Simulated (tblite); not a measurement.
## C6H6F2: geometry relaxation (part 1 of 3)

The run: geometry relaxation of C6H6F2. Method and program: GFN2-xTB geometry optimisation, gas phase (tblite 0.8.0).

It belongs to a series of runs on one base structure; here: constitutional isomer.

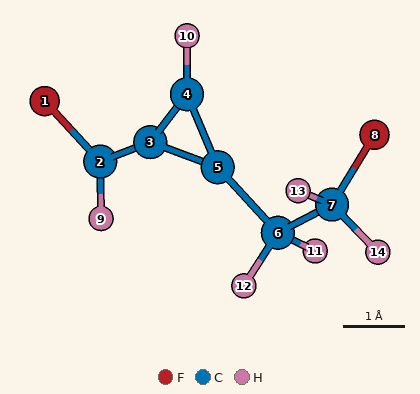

Figure 1. The input geometry (ball-and-stick view, seen at a tilt; atoms are numbered from 1 in the order of the input). Bond lengths as drawn: C–C 1.32 to 1.52 Å, C–F 1.39 Å and C–H 1.08 to 1.12 Å.

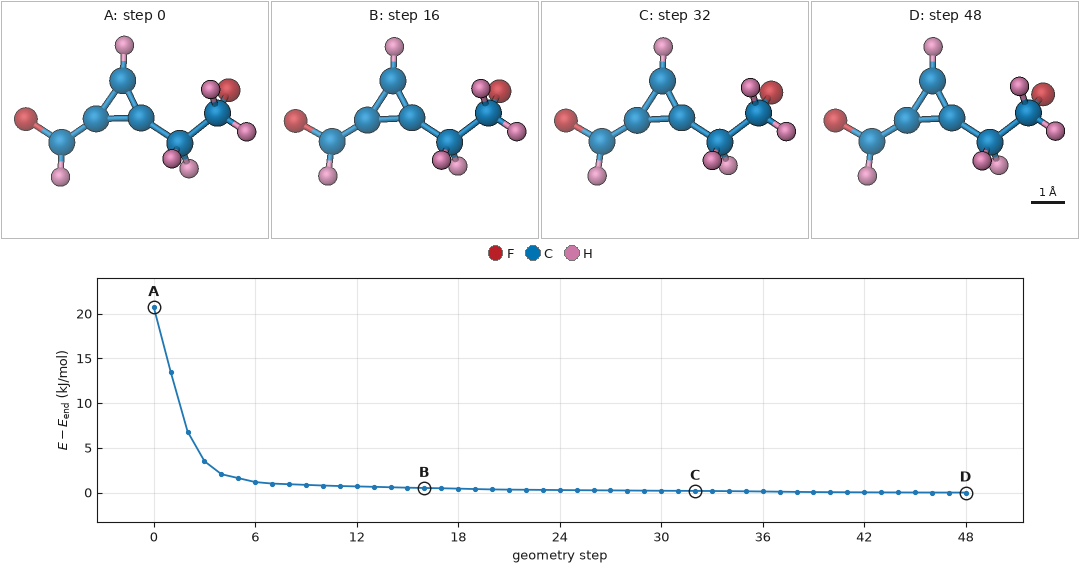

Figure 2. Frames of the relaxation (ball-and-stick view, seen at a tilt) above the curves, on which the letters mark them (steps are counted from 0).

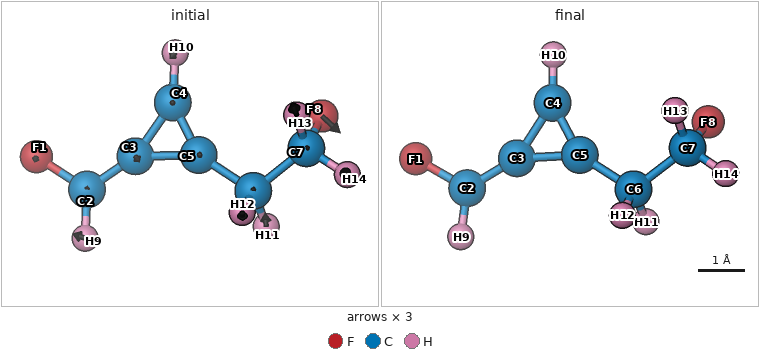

Figure 3. Before (left) and after (right) the relaxation, at one scale (ball-and-stick view, seen at a tilt). The black arrows give the displacements, magnified 3 times. The largest move after the best rigid fit is that of F8, 0.19 Å. Largest moves by element: F 0.19 Å, H 0.15 Å, C 0.06 Å. Among the contacts that change: C5–C6 1.507 → 1.467 Å, C4–H10 1.099 → 1.062 Å, C6–H11 1.125 → 1.095 Å, C7–F8 1.393 → 1.372 Å. Among the angles that change: F1–C2–H9 120.7° → 112.0°, F1–C2–C3 114.7° → 121.3°, C2–C3–C4 158.9° → 153.2°. After 48 geometry steps the energy has fallen by 20.7 kJ/mol. Largest force component: 1.5 eV/Å at the start, 0.008 eV/Å at the end. (Atoms are counted from 1 in the order of the input.)

The input that produced these results follows, with the program's output.

**The input**
```
{"job": {"kind": "relax", "xc": "GFN2-xTB", "basis": "xTB"}, "charge": 0, "multiplicity": 1}
F      3.899100    -0.667000     0.400900
C      2.789000    -0.494500    -0.422800
C      1.658000    -0.275900     0.215400
C      0.754000    -0.064300     1.324600
C      0.224500    -0.024500     0.117600
C     -0.972600     0.156200    -0.779000
C     -2.219900     0.413700     0.053200
F     -2.460200    -0.654700     0.913800
H      2.884000    -0.557200    -1.493000
H      0.647200    -0.014800     2.417600
H     -1.114600    -0.734700    -1.450300
H     -0.821500     1.071400    -1.385200
H     -2.151400     1.324200     0.667700
H     -3.116300     0.521600    -0.602800
```

The first line tells a small driver script what to run in tblite; the rest is the geometry in Å.

Command:
```bash
OMP_NUM_THREADS=1 python <driver script> task.json out
```

**Log**
```
step      E/eV     max force
  0    -686.78122    1.499
  1    -686.85606    2.014
  2    -686.92537    0.774
  3    -686.95979    0.730
  4    -686.97478    0.337
  5    -686.97933    0.196
  6    -686.98389    0.217
  7    -686.98566    0.141
  8    -686.98640    0.073
  9    -686.98715    0.091
 10    -686.98791    0.118
 11    -686.98851    0.082
 12    -686.98894    0.056
 13    -686.98939    0.063
 14    -686.98993    0.095
 15    -686.99042    0.083
 16    -686.99077    0.049
 17    -686.99108    0.044
 18    -686.99150    0.089
 19    -686.99200    0.102
 20    -686.99243    0.063
 21    -686.99266    0.036
 22    -686.99281    0.032
 23    -686.99297    0.055
 24    -686.99316    0.052
 25    -686.99332    0.035
 26    -686.99343    0.027
 27    -686.99354    0.034
 28    -686.99368    0.048
 29    -686.99384    0.039
 30    -686.99397    0.025
 31    -686.99406    0.023
 32    -686.99415    0.029
 33    -686.99427    0.030
 34    -686.99442    0.036
 35    -686.99460    0.039
 36    -686.99481    0.045
 37    -686.99505    0.059
 38    -686.99529    0.052
 39    -686.99548    0.031
 40    -686.99561    0.027
 41    -686.99570    0.027
 42    -686.99578    0.028
 43    -686.99586    0.022
 44    -686.99592    0.018
 45    -686.99597    0.019
 46    -686.99601    0.017
 47    -686.99604    0.014
 48    -686.99606    0.009
```

**Trajectory as extended XYZ (Å, eV, eV/Å), 49 frames, from step=0 to step=48**
```
14
Properties=species:S:1:pos:R:3:forces:R:3 step=0 energy=-686.78122
F     3.8991   -0.6670    0.4009   -0.1270   0.0080  -1.0320
C     2.7890   -0.4945   -0.4228   -0.3500   0.0800   1.4550
C     1.6580   -0.2759    0.2154   -0.1670   0.0080  -0.9040
C     0.7540   -0.0643    1.3246   -0.0420   0.0160   1.4280
C     0.2245   -0.0245    0.1176   -0.8250   0.0290  -0.8780
C    -0.9726    0.1562   -0.7790    0.6820  -0.0030   0.2620
C    -2.2199    0.4137    0.0532   -0.7630  -0.2980   0.0080
F    -2.4602   -0.6547    0.9138    0.0330   0.5840  -0.4310
H     2.8840   -0.5572   -1.4930    0.5050  -0.0840   0.2450
H     0.6472   -0.0148    2.4176    0.1220  -0.0420  -1.1660
H    -1.1146   -0.7347   -1.4503    0.2460   0.7760   0.6240
H    -0.8215    1.0714   -1.3852    0.0900  -0.5470   0.0220
H    -2.1514    1.3242    0.6677    0.1890  -0.2910   0.0100
H    -3.1163    0.5216   -0.6028    0.4080  -0.2350   0.3580
14
Properties=species:S:1:pos:R:3:forces:R:3 step=1 energy=-686.85606
F     3.8973   -0.6669    0.3862    0.1180  -0.0230  -0.6510
C     2.7840   -0.4934   -0.4020    0.4060  -0.1080  -0.0820
C     1.6557   -0.2757    0.2025   -1.8240   0.3430   0.3630
C     0.7534   -0.0641    1.3450   -0.3080  -0.0650  -1.9890
C     0.2127   -0.0241    0.1051    0.8140  -0.1460   1.2990
C    -0.9628    0.1562   -0.7753   -0.0700   0.1490   0.1780
C    -2.2308    0.4094    0.0533   -0.0310  -0.0340  -0.0090
F    -2.4597   -0.6464    0.9077   -0.0700   0.2430  -0.1860
H     2.8913   -0.5584   -1.4895    0.4040  -0.0450   0.6940
H     0.6490   -0.0154    2.4009    0.0180   0.0020  -0.0690
H    -1.1111   -0.7236   -1.4414    0.2200   0.5050   0.4230
H    -0.8203    1.0636   -1.3849    0.1140  -0.3700  -0.0540
H    -2.1487    1.3200    0.6679    0.1350  -0.2610  -0.0100
H    -3.1105    0.5182   -0.5977    0.0760  -0.1910   0.0940
14
Properties=species:S:1:pos:R:3:forces:R:3 step=2 energy=-686.92537
F     3.8975   -0.6671    0.3689    0.3630  -0.0540  -0.2230
C     2.7856   -0.4939   -0.3897   -0.7180   0.0900  -0.2530
C     1.6322   -0.2715    0.1985    0.3990  -0.0860  -0.3230
C     0.7493   -0.0647    1.3343   -0.2790  -0.0050  -0.5600
C     0.2149   -0.0256    0.1126   -0.4060   0.0610   0.2400
C    -0.9574    0.1580   -0.7707   -0.2610   0.2160   0.3910
C    -2.2382    0.4063    0.0533    0.5150   0.2010  -0.0440
F    -2.4602   -0.6381    0.9015   -0.1520  -0.1160   0.0760
H     2.9008   -0.5597   -1.4789    0.3020  -0.0270   0.7120
H     0.6503   -0.0158    2.3894    0.0000   0.0050  -0.0020
H    -1.1062   -0.7104   -1.4306    0.1940   0.1830   0.2230
H    -0.8181    1.0541   -1.3853    0.1590  -0.1680  -0.1030
H    -2.1454    1.3142    0.6679    0.0850  -0.1700   0.0040
H    -3.1058    0.5138   -0.5933   -0.2020  -0.1300  -0.1400
14
Properties=species:S:1:pos:R:3:forces:R:3 step=3 energy=-686.95979
F     3.9032   -0.6680    0.3570    0.1490  -0.0160  -0.1790
C     2.7745   -0.4926   -0.3868    0.0770  -0.0480  -0.3210
C     1.6287   -0.2712    0.1906   -0.1130   0.0090   0.0180
C     0.7431   -0.0650    1.3227    0.0290  -0.0140   0.4710
C     0.2083   -0.0252    0.1184   -0.5560   0.0940  -0.4630
C    -0.9585    0.1621   -0.7623   -0.2000   0.1750   0.2110
C    -2.2340    0.4078    0.0526    0.2320   0.1400  -0.0560
F    -2.4628   -0.6358    0.8996   -0.1280  -0.1720   0.1140
H     2.9101   -0.5608   -1.4629    0.2410  -0.0310   0.3520
H     0.6510   -0.0159    2.3832    0.0090  -0.0040  -0.1420
H    -1.1008   -0.7011   -1.4218    0.1450   0.0140   0.1340
H    -0.8145    1.0469   -1.3871    0.1620  -0.0410  -0.1050
H    -2.1424    1.3087    0.6679    0.0720  -0.0170   0.0790
H    -3.1066    0.5096   -0.5932   -0.1180  -0.0910  -0.1110
14
Properties=species:S:1:pos:R:3:forces:R:3 step=4 energy=-686.97478
F     3.9092   -0.6688    0.3438    0.0310   0.0060  -0.0770
C     2.7710   -0.4931   -0.3894   -0.1820   0.0280   0.2820
C     1.6185   -0.2697    0.1868    0.2550  -0.0700  -0.1270
C     0.7394   -0.0657    1.3212   -0.0830  -0.0030   0.0640
C     0.1960   -0.0236    0.1157   -0.0160   0.0580   0.0500
C    -0.9620    0.1680   -0.7531   -0.1780   0.0990  -0.1710
C    -2.2287    0.4107    0.0512   -0.2130   0.0120   0.0300
F    -2.4667   -0.6362    0.8995   -0.0680  -0.1060   0.0540
H     2.9215   -0.5622   -1.4455    0.2090  -0.0490  -0.2460
H     0.6518   -0.0161    2.3753   -0.0140   0.0020   0.0910
H    -1.0942   -0.6933   -1.4125    0.0730  -0.1070   0.0560
H    -0.8092    1.0404   -1.3901    0.1310   0.0700  -0.1050
H    -2.1388    1.3043    0.6694    0.0490   0.1050   0.1390
H    -3.1084    0.5047   -0.5945    0.0060  -0.0450  -0.0400
14
Properties=species:S:1:pos:R:3:forces:R:3 step=5 energy=-686.97933
F     3.9101   -0.6688    0.3415    0.0320   0.0050  -0.0410
C     2.7694   -0.4930   -0.3867    0.0540  -0.0230  -0.0070
C     1.6193   -0.2702    0.1856   -0.0420  -0.0110   0.0350
C     0.7382   -0.0658    1.3214   -0.0430  -0.0090   0.0200
C     0.1949   -0.0228    0.1163   -0.0090   0.0600   0.0160
C    -0.9649    0.1700   -0.7545   -0.0740   0.0540  -0.0960
C    -2.2309    0.4112    0.0514   -0.1650   0.0120   0.0770
F    -2.4681   -0.6377    0.9003   -0.0540  -0.0550   0.0120
H     2.9254   -0.5630   -1.4469    0.1620  -0.0350  -0.1040
H     0.6516   -0.0161    2.3759   -0.0150   0.0010   0.0820
H    -1.0926   -0.6940   -1.4109    0.0520  -0.1010   0.0450
H    -0.8069    1.0407   -1.3919    0.1050   0.0740  -0.1040
H    -2.1378    1.3054    0.6714    0.0250   0.0580   0.1050
H    -3.1085    0.5037   -0.5952   -0.0290  -0.0310  -0.0380
14
Properties=species:S:1:pos:R:3:forces:R:3 step=6 energy=-686.98389
F     3.9125   -0.6688    0.3376    0.0140   0.0050   0.0010
C     2.7688   -0.4935   -0.3858    0.1340  -0.0390  -0.1660
C     1.6186   -0.2708    0.1850   -0.1580   0.0150   0.0840
C     0.7356   -0.0662    1.3219   -0.0130  -0.0070  -0.0010
C     0.1922   -0.0203    0.1167    0.0150   0.0570   0.0000
C    -0.9695    0.1735   -0.7568    0.0450   0.0060   0.0050
C    -2.2358    0.4124    0.0535   -0.0580   0.0070   0.0650
F    -2.4710   -0.6406    0.9013   -0.0340   0.0180  -0.0420
H     2.9337   -0.5646   -1.4485    0.0920  -0.0170   0.0100
H     0.6512   -0.0160    2.3779   -0.0150  -0.0030   0.0320
H    -1.0893   -0.6966   -1.4076    0.0170  -0.0620   0.0380
H    -0.8018    1.0424   -1.3963    0.0460   0.0390  -0.0720
H    -2.1361    1.3071    0.6758   -0.0220  -0.0130   0.0550
H    -3.1098    0.5016   -0.5970   -0.0630  -0.0040  -0.0080
14
Properties=species:S:1:pos:R:3:forces:R:3 step=7 energy=-686.98566
F     3.9144   -0.6688    0.3349   -0.0100   0.0050   0.0200
C     2.7689   -0.4942   -0.3869    0.0680  -0.0220  -0.1210
C     1.6171   -0.2712    0.1849   -0.0780   0.0030   0.0370
C     0.7335   -0.0665    1.3223    0.0090  -0.0040  -0.0040
C     0.1904   -0.0178    0.1171    0.0340   0.0490   0.0010
C    -0.9715    0.1759   -0.7577    0.0710  -0.0060   0.0330
C    -2.2392    0.4132    0.0555    0.0080   0.0100   0.0040
F    -2.4733   -0.6418    0.9011   -0.0240   0.0360  -0.0520
H     2.9404   -0.5659   -1.4489    0.0480  -0.0090   0.0170
H     0.6507   -0.0161    2.3792   -0.0160  -0.0060   0.0050
H    -1.0869   -0.6987   -1.4047   -0.0030  -0.0270   0.0410
H    -0.7980    1.0435   -1.4001    0.0020  -0.0040  -0.0350
H    -2.1354    1.3077    0.6793   -0.0510  -0.0420   0.0300
H    -3.1117    0.5001   -0.5981   -0.0580   0.0160   0.0220
14
Properties=species:S:1:pos:R:3:forces:R:3 step=8 energy=-686.98640
F     3.9150   -0.6687    0.3339   -0.0260   0.0040   0.0220
C     2.7691   -0.4946   -0.3885    0.0050  -0.0050  -0.0410
C     1.6163   -0.2716    0.1847    0.0060  -0.0090  -0.0090
C     0.7326   -0.0667    1.3226    0.0250  -0.0020   0.0000
C     0.1900   -0.0158    0.1173    0.0370   0.0400   0.0030
C    -0.9714    0.1770   -0.7576    0.0460  -0.0010   0.0250
C    -2.2406    0.4138    0.0562    0.0280   0.0130  -0.0340
F    -2.4748   -0.6418    0.9003   -0.0200   0.0240  -0.0440
H     2.9444   -0.5667   -1.4491    0.0300  -0.0060  -0.0050
H     0.6502   -0.0162    2.3797   -0.0150  -0.0070  -0.0050
H    -1.0859   -0.7000   -1.4025   -0.0060  -0.0080   0.0460
H    -0.7963    1.0438   -1.4022   -0.0150  -0.0280  -0.0140
H    -2.1359    1.3073    0.6814   -0.0570  -0.0410   0.0210
H    -3.1134    0.4998   -0.5982   -0.0400   0.0260   0.0340
14
Properties=species:S:1:pos:R:3:forces:R:3 step=9 energy=-686.98715
F     3.9149   -0.6685    0.3335   -0.0330   0.0010   0.0210
C     2.7694   -0.4951   -0.3906   -0.0430   0.0090   0.0380
C     1.6160   -0.2722    0.1844    0.0760  -0.0160  -0.0470
C     0.7324   -0.0669    1.3229    0.0410   0.0010   0.0020
C     0.1906   -0.0131    0.1176    0.0290   0.0270   0.0040
C    -0.9704    0.1780   -0.7572    0.0040   0.0070   0.0090
C    -2.2414    0.4146    0.0560    0.0290   0.0130  -0.0530
F    -2.4766   -0.6414    0.8985   -0.0140   0.0000  -0.0310
H     2.9486   -0.5675   -1.4497    0.0130  -0.0040  -0.0260
H     0.6494   -0.0165    2.3802   -0.0110  -0.0080  -0.0120
H    -1.0851   -0.7014   -1.3996   -0.0030   0.0060   0.0480
H    -0.7950    1.0435   -1.4046   -0.0240  -0.0440   0.0000
H    -2.1377    1.3061    0.6839   -0.0530  -0.0260   0.0130
H    -3.1158    0.5000   -0.5974   -0.0120   0.0340   0.0340
14
Properties=species:S:1:pos:R:3:forces:R:3 step=10 energy=-686.98791
F     3.9140   -0.6682    0.3339   -0.0260  -0.0050   0.0200
C     2.7697   -0.4956   -0.3927   -0.0540   0.0150   0.0800
C     1.6163   -0.2730    0.1836    0.0990  -0.0120  -0.0630
C     0.7333   -0.0671    1.3232    0.0510   0.0050  -0.0030
C     0.1921   -0.0098    0.1179    0.0120   0.0110   0.0050
C    -0.9690    0.1790   -0.7566   -0.0350   0.0140  -0.0020
C    -2.2417    0.4157    0.0550    0.0120   0.0090  -0.0410
F    -2.4787   -0.6409    0.8959   -0.0070  -0.0280  -0.0190
H     2.9530   -0.5684   -1.4509   -0.0040   0.0000  -0.0310
H     0.6484   -0.0170    2.3805   -0.0020  -0.0090  -0.0170
H    -1.0844   -0.7029   -1.3957    0.0030   0.0110   0.0450
H    -0.7944    1.0424   -1.4070   -0.0270  -0.0460   0.0030
H    -2.1408    1.3043    0.6866   -0.0380  -0.0040   0.0050
H    -3.1185    0.5011   -0.5960    0.0170   0.0400   0.0180
14
Properties=species:S:1:pos:R:3:forces:R:3 step=11 energy=-686.98851
F     3.9127   -0.6681    0.3349   -0.0080  -0.0110   0.0210
C     2.7701   -0.4960   -0.3940   -0.0250   0.0110   0.0650
C     1.6172   -0.2736    0.1824    0.0640   0.0030  -0.0510
C     0.7353   -0.0672    1.3233    0.0460   0.0090  -0.0110
C     0.1938   -0.0068    0.1183   -0.0060  -0.0010   0.0040
C    -0.9681    0.1798   -0.7559   -0.0480   0.0130   0.0010
C    -2.2417    0.4166    0.0536   -0.0120   0.0020  -0.0040
F    -2.4805   -0.6408    0.8932   -0.0010  -0.0460  -0.0140
H     2.9563   -0.5691   -1.4522   -0.0160   0.0030  -0.0150
H     0.6475   -0.0176    2.3805    0.0090  -0.0100  -0.0200
H    -1.0839   -0.7041   -1.3917    0.0080   0.0040   0.0360
H    -0.7945    1.0408   -1.4089   -0.0230  -0.0320  -0.0060
H    -2.1442    1.3026    0.6889   -0.0190   0.0150   0.0000
H    -3.1206    0.5030   -0.5944    0.0320   0.0410  -0.0070
14
Properties=species:S:1:pos:R:3:forces:R:3 step=12 energy=-686.98894
F     3.9116   -0.6683    0.3363    0.0090  -0.0160   0.0230
C     2.7705   -0.4962   -0.3945    0.0160   0.0030   0.0210
C     1.6183   -0.2738    0.1811    0.0050   0.0190  -0.0250
C     0.7376   -0.0671    1.3230    0.0290   0.0120  -0.0170
C     0.1951   -0.0048    0.1185   -0.0160  -0.0060   0.0010
C    -0.9680    0.1805   -0.7552   -0.0360   0.0080   0.0100
C    -2.2419    0.4173    0.0526   -0.0270  -0.0040   0.0310
F    -2.4816   -0.6415    0.8908    0.0010  -0.0490  -0.0140
H     2.9581   -0.5695   -1.4531   -0.0180   0.0050   0.0060
H     0.6470   -0.0182    2.3800    0.0190  -0.0100  -0.0200
H    -1.0836   -0.7049   -1.3883    0.0070  -0.0070   0.0260
H    -0.7952    1.0390   -1.4104   -0.0180  -0.0140  -0.0160
H    -2.1471    1.3016    0.6904   -0.0040   0.0240   0.0000
H    -3.1215    0.5052   -0.5935    0.0320   0.0370  -0.0280
```

Timing: the GFN2-xTB geometry optimisation behind this (14 atoms in its input) took 0.39 s of wall time on one thread of Arm Neoverse N1, with a peak memory of 0.18 GiB. The host was shared with other jobs.
